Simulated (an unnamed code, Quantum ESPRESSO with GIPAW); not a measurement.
# ²³Na NMR of Na₆Ca₃Si₆P₂O₂₃ glass, atom by atom

Phosphosilicate glass of composition Na₆Ca₃Si₆P₂O₂₃, as a cell of 40 atoms that classical molecular dynamics quenched from the melt and PBE relaxed. Each point is one Na atom, with its shielding from a GIPAW calculation (PBE, Quantum ESPRESSO), turned into a shift against Na⁺ in water by a line through measured crystals, and its coupling from the field gradient by the unnamed code. The number in square brackets counts the bonded anions.

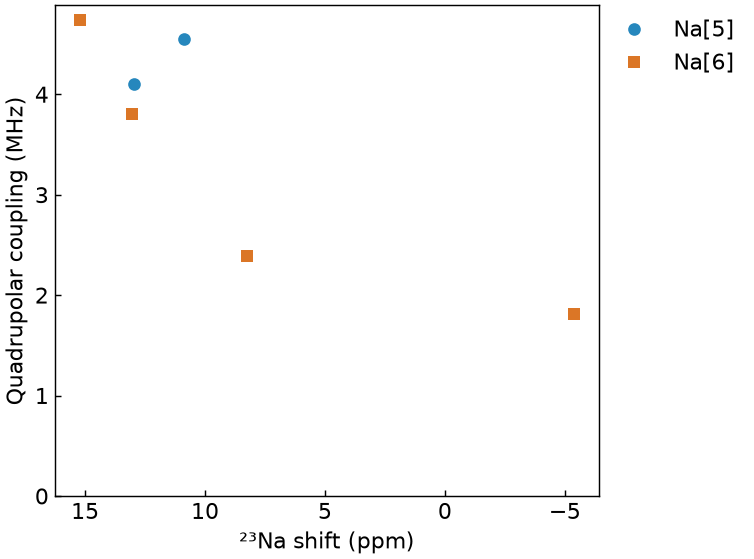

Na[5] averages 11.9 ppm and Na[6] 7.8 ppm. They overlap on this axis, so a line's position alone doesn't always tell them apart. With so few atoms and so fast a quench the model tells how the surroundings show in the spectrum, not how common each is in a real glass.

Wall times in the study that this comes from, which may hold more runs than are used here (PBE, Na6Ca3Si6P2O23, 40 atoms), on shared hosts:

| program | run | k-mesh | cutoff | hardware | wall time |
| --- | --- | --- | --- | --- | --- |
| unnamed code | cell relaxation | 2×2×2 | 420 eV | 4 threads of Arm Neoverse V1 | 8.8 min |
| unnamed code | SCF and fields at the nuclei | 2×2×2 | 420 eV | 4 threads of Arm Neoverse V1 | 29 s |

Each time is that of one step. Some steps read the files of earlier runs, which need not all be listed here.

[This study's Quantum ESPRESSO runs used a patched development version (8.0dev).]
